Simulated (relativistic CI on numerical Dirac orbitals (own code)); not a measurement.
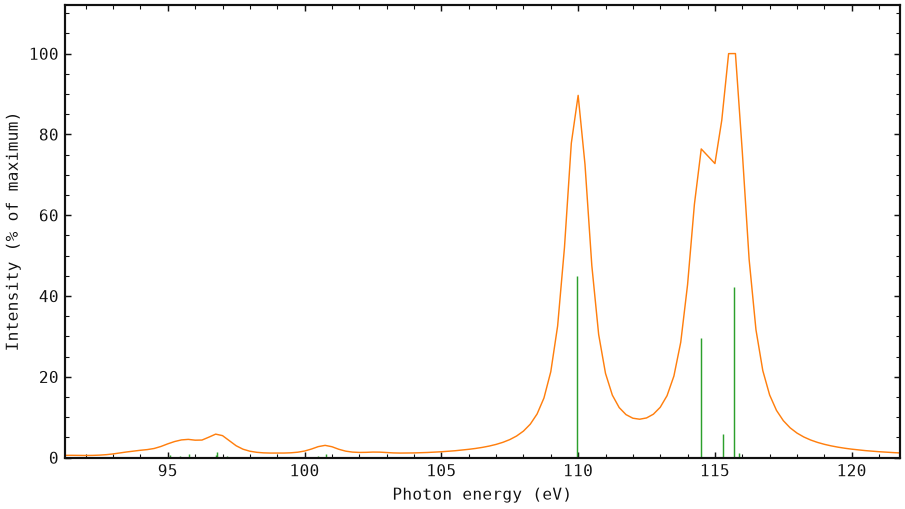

Computed core-level spectrum (absorption) of an ion of charge +4 in no crystal field (free ion). Sticks are the strongest transitions, on a scale of their own. Multiplet model: relativistic Dirac–Coulomb–Breit theory, one configuration a step, Slater integrals scaled by 0.9, 10 K, Voigt broadening (Lorentzian 1 eV, Gaussian 0.3 eV full widths), computed with a radial Dirac CI code.

**Which element and which edge or line is it?**

O₄,₅ X-ray absorption of Pa⁴⁺ (protactinium, Z = 91), initial configuration [Rn] 5f. The main maxima lie at 110.0 eV (90), 114.6 eV (76) and 115.6 eV (100), heights in % of the largest; the centroid is at 112.4 eV. The ground state has S = 0.50.

Caveat: free-ion energies, so absolute edge positions are off by a few eV from solids; core and valence shell share one n, so the strongest features autoionise and are far broader and can lie several eV off in experiment.
